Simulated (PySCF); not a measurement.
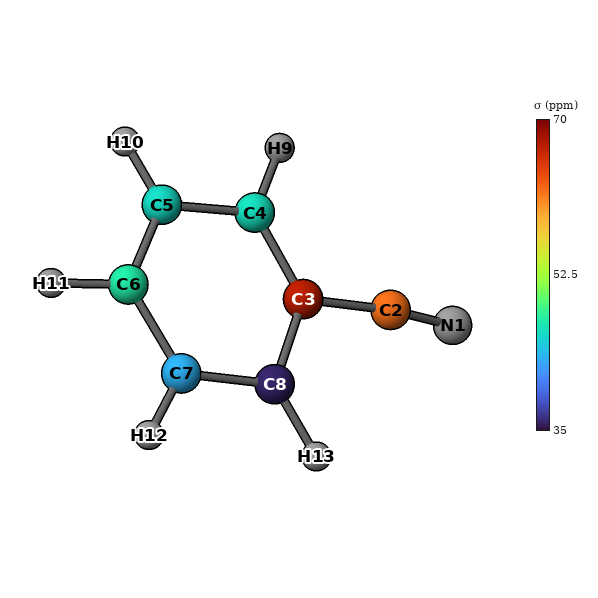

Atoms are coloured by their isotropic NMR shieldings (C only, the others grey). Geometry: a frame of a GFN2-xTB molecular-dynamics simulation, not a minimum. Level of theory: GIAO PBE0/pcSseg-1 NMR shielding, non-relativistic, gas phase (PySCF 2.14.0).

### Which C atom is the most shielded (lowest chemical shift)?

C3 (66.9 ppm).

### Which C atom is the least shielded (highest chemical shift)?

C8 (36.0 ppm).

### How wide is the range of C shifts?

30.9 ppm.

List the isotropic NMR shieldings of the C atoms.

| atom | σ (ppm) |
| --- | --- |
| C2 | 61.8 |
| C3 | 66.9 |
| C4 | 46.3 |
| C5 | 45.9 |
| C6 | 47.4 |
| C7 | 43.2 |
| C8 | 36.0 |

Time and hardware: the PBE0/pcSseg-1 NMR shielding run behind this (13 atoms in its input) took 46 s of wall time on one thread (processor not recorded).
